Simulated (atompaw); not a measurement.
## Pseudopotential generation for Ra

System: radium (Ra, Z = 88), core [Xe] 4f14 5d10, reference valence 6s2 6p6 6d0 7s2 7p0, valence charge 10.
Method: PAW (atompaw) potential, PBEsol, scalar-relativistic, made with atompaw 4.2.0.5.

Input file:
```
Ra 88
GGA-PBESOL scalarrelativistic loggrid 2001 logderivrange -5 5 251
7 7 6 4 0 0
7 1 0
6 2 0
0 0 0
c
c
c
c
c
v
v
c
c
c
c
v
v
c
c
c
v
c
2
3.00 2.70 2.30 2.80
n
n
y
2.8
n
custom rrkj vanderbiltortho sinc
3 -0.5 ultrasoft
2.25
2.50
2.70
3.00
3.00
3.00
```

The lines that ask for output files, and the closing END, are left off the end of the input.

Hardware: 1 CPU thread, shared host.

Run as:
```bash
atompaw < Ra.input > Ra.log
```

Output:
```
 Completed calculations for Ra (AE)

 Exchange-correlation type: GGA, Perdew-Burke-Ernzerhof modified (PBEsol)

 Radial integration grid is logarithmic
 r0 =   7.8597703E-05 h =   6.9165979E-03   n =      2001 rmax =   8.0000000E+01

 Scalar relativistic calculation

 AEatom converged in  38 iterations
   nz     =  88.00
   delta  =       3.259495640978E-15

 All Electron Orbital energies:
  n  l      occupancy      energy
  1  0      2.0000000E+00 -7.6592773E+03
  2  0      2.0000000E+00 -1.4076140E+03
  3  0      2.0000000E+00 -3.4915058E+02
  4  0      2.0000000E+00 -8.5631815E+01
  5  0      2.0000000E+00 -1.7818938E+01
  6  0      2.0000000E+00 -2.5745730E+00
  7  0      2.0000000E+00 -2.4307309E-01
  2  1      6.0000000E+00 -1.1855877E+03
  3  1      6.0000000E+00 -2.8681214E+02
  4  1      6.0000000E+00 -6.5244096E+01
  5  1      6.0000000E+00 -1.1727552E+01
  6  1      6.0000000E+00 -1.2203667E+00
  7  1      0.0000000E+00 -7.2707902E-02
  3  2      1.0000000E+01 -2.2913420E+02
  4  2      1.0000000E+01 -4.3518597E+01
  5  2      1.0000000E+01 -5.0847924E+00
  6  2      0.0000000E+00 -9.7536619E-02
  4  3      1.4000000E+01 -2.0031192E+01

 Total energy
   Total                    :   -49936.01433833535702

 ---
 Completed calculations for Ra (SC)

 Exchange-correlation type: GGA, Perdew-Burke-Ernzerhof modified (PBEsol)

 Radial integration grid is logarithmic
 r0 =   7.8597703E-05 h =   6.9165979E-03   n =      2001 rmax =   8.0000000E+01

 Scalar relativistic calculation

 SCatom converged in   6 iterations
   nz     =  88.00
   delta  =       2.893201605138E-17

 Valence Electron Orbital energies:
  n  l      occupancy      energy
   6  0      2.0000000E+00 -2.5745730E+00
   7  0      2.0000000E+00 -2.4307309E-01
   6  1      6.0000000E+00 -1.2203667E+00
   7  1      0.0000000E+00 -7.2707902E-02
   6  2      0.0000000E+00 -9.7536619E-02

 Total energy
   Total                    :   -49936.01433832544717
   Valence                  :     -898.23167891496007

 PAW parameters:
       lmax =            2
         rc =    3.0148020275862750
        irc =         1527
   rc_shape =    2.7176902524774609
    rc_vloc =    2.3020010742986363
    rc_core =    2.8133229241838777
   Vloc: Non norm-conserving form with l= 3;e=  -5.0000E-01
   Projector type: RRKJ pseudization + Vanderbilt ortho.
   Sinc^2 compensation charge shape zeroed at   2.7177E+00

 Number of basis functions     6
 No.   n  nodes  l      Energy         Cp coeff         Occ
  1    6    5    0   -0.2574573E+01  0.4068883E+01  0.2000000E+01
  2    7    6    0   -0.2430731E+00  0.2302542E+02  0.2000000E+01
  3    6    4    1   -0.1220367E+01 -0.1194874E+02  0.6000000E+01
  4    7    5    1   -0.7270790E-01 -0.7142948E+02  0.0000000E+00
  5    6    3    2   -0.9753662E-01  0.9133997E+02  0.0000000E+00
  6  999    4    2    0.2800000E+01  0.2591719E+01  0.0000000E+00

 Eigenvalues of overlap operator (in the basis of projectors):
    1       -6.69035020E-02
    2        6.80634550E-02
    3        2.21850304E-01
    4        3.33705568E+01
    5        6.21564110E+01
    6        2.36971957E+02

The overlap operator has at least one negative eigenvalue!
It might be not positive definite...
Program is stopping.
This probably means that your projectors are too similar
or that your PAW basis is incomplete.
Advice: try to change your input parameters (f.i. : reference energies).
```

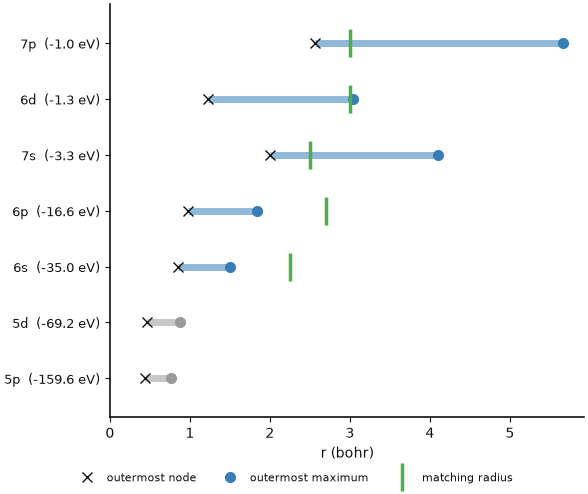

**Figure 1.** Outer shells of the all-electron reference atom: each bar runs from the outermost node (or the nucleus) to the outermost maximum of u(r); the tick is the radius chosen for the pseudo-wave. Shells without a tick have no pseudo-wave of their own. Levels, nodes and maxima are from ld1.x, scalar-relativistic.

- Radii against the shells: 6s: 2.25 bohr, outside the maximum; 6p: 2.70 bohr, outside the maximum; 7s: 2.50 bohr, between node and maximum; 6d: 3.00 bohr, between node and maximum; 7p: 3.00 bohr, between node and maximum.

What the run reported:

- outcome: ended with an error
- wall time: 9.8 s

Diagnosis:

The generator stopped with the message “atompaw: The overlap operator has at least one negative eigenvalue!”. In words: the overlap operator built from these waves and projectors is not positive definite.
